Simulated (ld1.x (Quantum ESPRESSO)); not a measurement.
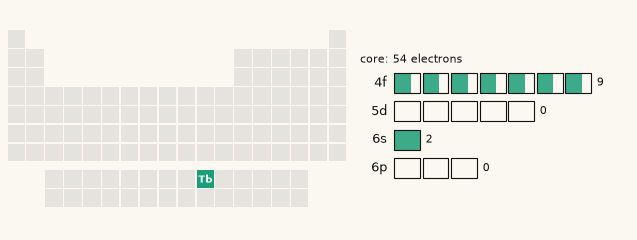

*Left, the place of terbium in the periodic table; right, the valence shells of the reference configuration: a box for each of the 2l + 1 orbitals, shaded by the share of the shell that is filled, with the electron count at the right.*

Run report: Tb, pseudopotential generation

System: terbium (Tb, Z = 65), core [Xe], reference valence 4f9 5d0 6s2 6p0, valence charge 11.
Method: ultrasoft potential, LDA (PZ), scalar-relativistic, made with ld1.x (Quantum ESPRESSO) 7.5.

## What the run reported

| quantity | value |
| --- | --- |
| outcome | ended with an error |
| hardware | 1 CPU thread, shared host |
| wall time | 1.8 s |

## What went wrong

The generator stopped with the message “run_pseudo: Errors in PS-KS equation”. In words: the pseudo-atom solver did not find the valence states with the expected number of nodes, which is the usual sign of a ghost state.

## Input file
```
 &input
   title='Tb', zed=65., rel=1, dft='PZ', iswitch=3,
   config='[Xe] 4f9 5d0 6s2 6p0',
   nld=4, rlderiv=4.55, eminld=-2.0, emaxld=5.0, deld=0.02
 /
 &inputp
   pseudotype=3, tm=.true., lloc=-1, rcloc=1.60,
   nlcc=.false.,
   file_pseudopw='Tb.UPF', file_wfcaegen='ae.wfc', file_wfcncgen='nc.wfc', file_beta='beta', file_chi='chi', file_wfcusgen='us.wfc'
 /
8
6S  1  0   2.00   0.00  3.30  3.80  0.0
6S  1  0   0.00   1.40  3.30  3.80  0.0
6P  2  1   0.00   0.00  3.15  4.10  0.0
6P  2  1   0.00   3.70  3.15  4.10  0.0
5D  3  2   0.00   0.00  3.80  4.20  0.0
5D  3  2   0.00   0.25  3.80  4.20  0.0
4F  4  3   9.00   0.00  0.55  0.75  0.0
4F  4  3   0.00   0.70  0.55  0.75  0.0
 &test
   configts(1)='4f9 5d0 6s2 6p0'
 /
```

Command:
```bash
ld1.x < Tb.in > Tb.out
```

## The program's output
```
     Program LD1 v.7.5
     --------------------------- All-electron run ----------------------------

     Tb
     scalar relativistic calculation

     atomic number is 65.00
     dft =PZ   lsd =0 sic =0 latt =0  beta=0.20 tr2=1.0E-14
     Exchange-correlation= PZ
                           (   1   1   0   0   0   0   0)
     mesh =1263 r(mesh) =  99.54529 a.u. xmin = -7.00 dx = 0.01250
     1 Ry =  13.60569312 eV, c = 137.03599908

     n l     nl                  e(Ry)          e(Ha)          e(eV)
     1 0     1S 1( 2.00)     -3808.2486     -1904.1243    -51813.8617
     2 0     2S 1( 2.00)      -631.3667      -315.6833     -8590.1810
     2 1     2P 1( 6.00)      -561.2554      -280.6277     -7636.2688
     3 0     3S 1( 2.00)      -139.9936       -69.9968     -1904.7095
     3 1     3P 1( 6.00)      -118.3734       -59.1867     -1610.5519
     4 0     4S 1( 2.00)       -27.6851       -13.8425      -376.6749
     4 1     4P 1( 6.00)       -20.5631       -10.2816      -279.7753
     3 2     3D 1(10.00)       -90.1469       -45.0734     -1226.5110
     5 0     5S 1( 2.00)        -3.4999        -1.7499       -47.6183
     5 1     5P 1( 6.00)        -1.8333        -0.9166       -24.9431
     4 2     4D 1(10.00)       -10.7880        -5.3940      -146.7786
     4 3     4F 1( 9.00)        -0.2378        -0.1189        -3.2354
     5 2     5D 1( 0.00)        -0.1077        -0.0538        -1.4650
     6 0     6S 1( 2.00)        -0.2834        -0.1417        -3.8565
     6 1     6P 1( 0.00)        -0.0898        -0.0449        -1.2217

     final scf error:  8.3E-15 reached in  29 iterations

     Etot =  -23402.436392 Ry,  -11701.218196 Ha, -318406.367881 eV

     Ekin =   25184.113231 Ry,   12592.056615 Ha,  342647.316190 eV
     Encl =  -57209.198598 Ry,  -28604.599299 Ha, -778370.799938 eV
     Eh   =    9118.915376 Ry,    4559.457688 Ha,  124069.164217 eV
     Exc  =    -496.266400 Ry,    -248.133200 Ha,   -6752.048350 eV

     normalization and overlap integrals

     s(1S/1S) =  1.000000  <r> =   0.0215  <r2> =    0.0006  r(max) =   0.0136
     s(2S/2S) =  1.000000  <r> =   0.0916  <r2> =    0.0099  r(max) =   0.0772
     s(2P/2P) =  1.000000  <r> =   0.0809  <r2> =    0.0080  r(max) =   0.0632
     s(3S/3S) =  1.000000  <r> =   0.2396  <r2> =    0.0656  r(max) =   0.2205
     s(3P/3P) =  1.000000  <r> =   0.2383  <r2> =    0.0658  r(max) =   0.2150
     s(4S/4S) =  1.000000  <r> =   0.5417  <r2> =    0.3314  r(max) =   0.5031
     s(4P/4P) =  1.000000  <r> =   0.5740  <r2> =    0.3749  r(max) =   0.5289
     s(3D/3D) =  1.000000  <r> =   0.2166  <r2> =    0.0551  r(max) =   0.1761
     s(5S/5S) =  1.000000  <r> =   1.3258  <r2> =    1.9816  r(max) =   1.1772
     s(5P/5P) =  1.000000  <r> =   1.5753  <r2> =    2.8326  r(max) =   1.3507
     s(4D/4D) =  1.000000  <r> =   0.6241  <r2> =    0.4524  r(max) =   0.5491
     s(4F/4F) =  1.000000  <r> =   0.9095  <r2> =    1.1626  r(max) =   0.5561
     s(5D/5D) =  1.000000  <r> =   3.3704  <r2> =   14.5080  r(max) =   2.1449
     s(6S/6S) =  1.000000  <r> =   4.1042  <r2> =   19.1961  r(max) =   3.4491
     s(6P/6P) =  1.000000  <r> =   5.8529  <r2> =   39.4880  r(max) =   4.8337

     ------------------------ End of All-electron run ------------------------

     --------------------- Generating US pseudopotential ---------------------

      Generating local potential from pseudized AE potential:
      Matching radius rcloc =   1.6000

      Local pseudo, rcloc= 1.609 Estimated cut-off energy=     9.64 Ry

      Wfc   6S  rcut= 3.322  Using Troullier-Martins method
      Wfc-us  6S rcutus= 3.764  Estimated cut-off energy=     8.80 Ry
     Message from routine find_coeff:
     giving up minimization, the error is still 0.1282E+03

      Wfc   6S  rcut= 3.322  Using Troullier-Martins method
      Wfc-us  6S rcutus= 3.764  Estimated cut-off energy=     7.07 Ry

      Wfc   6P  rcut= 3.160  Using Troullier-Martins method
      Wfc-us  6P rcutus= 4.058  Estimated cut-off energy=     4.38 Ry

      Wfc   6P  rcut= 3.160  Using Troullier-Martins method
      Wfc-us  6P rcutus= 4.058  Estimated cut-off energy=     5.82 Ry

      Wfc   5D  rcut= 3.764  Using Troullier-Martins method
      Wfc-us  5D rcutus= 4.160  Estimated cut-off energy=     6.66 Ry

      Wfc   5D  rcut= 3.764  Using Troullier-Martins method
      Wfc-us  5D rcutus= 4.160  Estimated cut-off energy=    11.58 Ry

      Wfc   4F  rcut= 0.549  Using Troullier-Martins method
      Wfc-us  4F rcutus= 0.741  Estimated cut-off energy=   281.29 Ry

      Wfc   4F  rcut= 0.549  Using Troullier-Martins method
      Wfc-us  4F rcutus= 0.741  Estimated cut-off energy=   284.40 Ry

       Warning: n=1, l=0 expected 0 nodes, found 1
       Setting wfc to zero for this iteration
       (This warning will only be printed once per wavefunction)

       Zero norm: self consistency problem; state:  3 (l=  0, j=0.0)

     ------------------- End of pseudopotential generation -------------------

     --------------------------- All-electron run ----------------------------

     Tb
     scalar relativistic calculation

     atomic number is 65.00
     dft =PZ   lsd =0 sic =0 latt =0  beta=0.20 tr2=1.0E-14
     Exchange-correlation= PZ
                           (   1   1   0   0   0   0   0)
     mesh =1263 r(mesh) =  99.54529 a.u. xmin = -7.00 dx = 0.01250
     1 Ry =  13.60569312 eV, c = 137.03599908

     n l     nl                  e(Ry)          e(Ha)          e(eV)
     1 0     1S 1( 2.00)     -3808.2486     -1904.1243    -51813.8617
     2 0     2S 1( 2.00)      -631.3667      -315.6833     -8590.1810
     2 1     2P 1( 6.00)      -561.2554      -280.6277     -7636.2688
     3 0     3S 1( 2.00)      -139.9936       -69.9968     -1904.7095
     3 1     3P 1( 6.00)      -118.3734       -59.1867     -1610.5519
     4 0     4S 1( 2.00)       -27.6851       -13.8425      -376.6749
     4 1     4P 1( 6.00)       -20.5631       -10.2816      -279.7753
     3 2     3D 1(10.00)       -90.1469       -45.0734     -1226.5110
     5 0     5S 1( 2.00)        -3.4999        -1.7499       -47.6183
     5 1     5P 1( 6.00)        -1.8333        -0.9166       -24.9431
     4 2     4D 1(10.00)       -10.7880        -5.3940      -146.7786
     4 3     4F 1( 9.00)        -0.2378        -0.1189        -3.2354
     5 2     5D 1( 0.00)        -0.1077        -0.0538        -1.4650
     6 0     6S 1( 2.00)        -0.2834        -0.1417        -3.8565
     6 1     6P 1( 0.00)        -0.0898        -0.0449        -1.2217

     final scf error:  8.3E-15 reached in  29 iterations

     Etot =  -23402.436392 Ry,  -11701.218196 Ha, -318406.367881 eV

     Ekin =   25184.113231 Ry,   12592.056615 Ha,  342647.316190 eV
     Encl =  -57209.198598 Ry,  -28604.599299 Ha, -778370.799938 eV
     Eh   =    9118.915376 Ry,    4559.457688 Ha,  124069.164217 eV
     Exc  =    -496.266400 Ry,    -248.133200 Ha,   -6752.048350 eV

     normalization and overlap integrals

     s(1S/1S) =  1.000000  <r> =   0.0215  <r2> =    0.0006  r(max) =   0.0136
     s(2S/2S) =  1.000000  <r> =   0.0916  <r2> =    0.0099  r(max) =   0.0772
     s(2P/2P) =  1.000000  <r> =   0.0809  <r2> =    0.0080  r(max) =   0.0632
     s(3S/3S) =  1.000000  <r> =   0.2396  <r2> =    0.0656  r(max) =   0.2205
     s(3P/3P) =  1.000000  <r> =   0.2383  <r2> =    0.0658  r(max) =   0.2150
     s(4S/4S) =  1.000000  <r> =   0.5417  <r2> =    0.3314  r(max) =   0.5031
     s(4P/4P) =  1.000000  <r> =   0.5740  <r2> =    0.3749  r(max) =   0.5289
     s(3D/3D) =  1.000000  <r> =   0.2166  <r2> =    0.0551  r(max) =   0.1761
     s(5S/5S) =  1.000000  <r> =   1.3258  <r2> =    1.9816  r(max) =   1.1772
     s(5P/5P) =  1.000000  <r> =   1.5753  <r2> =    2.8326  r(max) =   1.3507
     s(4D/4D) =  1.000000  <r> =   0.6241  <r2> =    0.4524  r(max) =   0.5491
     s(4F/4F) =  1.000000  <r> =   0.9095  <r2> =    1.1626  r(max) =   0.5561
     s(5D/5D) =  1.000000  <r> =   3.3704  <r2> =   14.5080  r(max) =   2.1449
     s(6S/6S) =  1.000000  <r> =   4.1042  <r2> =   19.1961  r(max) =   3.4491
     s(6P/6P) =  1.000000  <r> =   5.8529  <r2> =   39.4880  r(max) =   4.8337

     ------------------------ End of All-electron run ------------------------

     Computing logarithmic derivative in   4.56940
       Zero norm: self consistency problem; state:  3 (l=  0, j=0.0)

       Warning: n=4, l=3 expected 0 nodes, found 1
       Setting wfc to zero for this iteration
       (This warning will only be printed once per wavefunction)

       Zero norm: self consistency problem; state:  1 (l=  3, j=0.0)
       Zero norm: self consistency problem; state:  3 (l=  0, j=0.0)
       Zero norm: self consistency problem; state:  1 (l=  3, j=0.0)
       Zero norm: self consistency problem; state:  3 (l=  0, j=0.0)
       Zero norm: self consistency problem; state:  3 (l=  0, j=0.0)
       Zero norm: self consistency problem; state:  1 (l=  3, j=0.0)
       Zero norm: self consistency problem; state:  3 (l=  0, j=0.0)
       Zero norm: self consistency problem; state:  1 (l=  3, j=0.0)
       Zero norm: self consistency problem; state:  3 (l=  0, j=0.0)
       Zero norm: self consistency problem; state:  1 (l=  3, j=0.0)
       Zero norm: self consistency problem; state:  3 (l=  0, j=0.0)
       Zero norm: self consistency problem; state:  1 (l=  3, j=0.0)
       Zero norm: self consistency problem; state:  3 (l=  0, j=0.0)
       Zero norm: self consistency problem; state:  1 (l=  3, j=0.0)
       Zero norm: self consistency problem; state:  3 (l=  0, j=0.0)
       Zero norm: self consistency problem; state:  1 (l=  3, j=0.0)
       Zero norm: self consistency problem; state:  3 (l=  0, j=0.0)
       Zero norm: self consistency problem; state:  1 (l=  3, j=0.0)
       Zero norm: self consistency problem; state:  3 (l=  0, j=0.0)
       Zero norm: self consistency problem; state:  1 (l=  3, j=0.0)
       Zero norm: self consistency problem; state:  3 (l=  0, j=0.0)
       Zero norm: self consistency problem; state:  1 (l=  3, j=0.0)
       Zero norm: self consistency problem; state:  3 (l=  0, j=0.0)
       Zero norm: self consistency problem; state:  1 (l=  3, j=0.0)
       Zero norm: self consistency problem; state:  3 (l=  0, j=0.0)
       Zero norm: self consistency problem; state:  1 (l=  3, j=0.0)
       Zero norm: self consistency problem; state:  3 (l=  0, j=0.0)

 %%%%%%%%%%%%%%%%%%%%%%%%%%%%%%%%%%%%%%%%%%%%%%%%%%%%%%%%%%%%%%%%%%%%%%%%%%%%%%
     Error in routine run_pseudo (1):
     Errors in PS-KS equation
 %%%%%%%%%%%%%%%%%%%%%%%%%%%%%%%%%%%%%%%%%%%%%%%%%%%%%%%%%%%%%%%%%%%%%%%%%%%%%%

     stopping ...
```

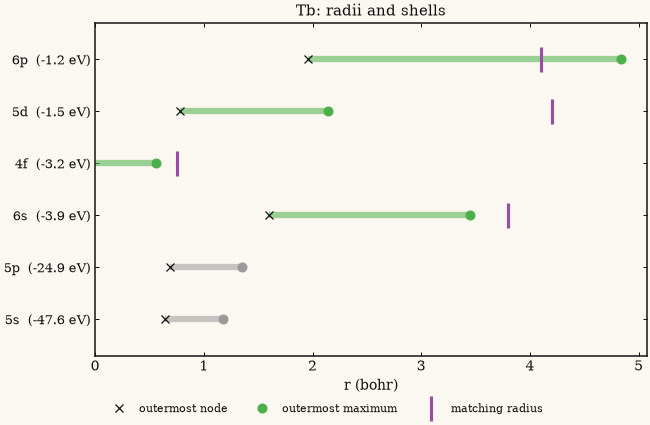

*Outer shells of the all-electron reference atom: each bar runs from the outermost node (or the nucleus) to the outermost maximum of u(r); the tick is the radius chosen for the pseudo-wave. Shells without a tick have no pseudo-wave of their own. Levels, nodes and maxima are from ld1.x, scalar-relativistic.*

- Radii against the shells: 6s: 3.80 bohr, outside the maximum; 4f: 0.75 bohr, outside the maximum; 5d: 4.20 bohr, outside the maximum; 6p: 4.10 bohr, between node and maximum.
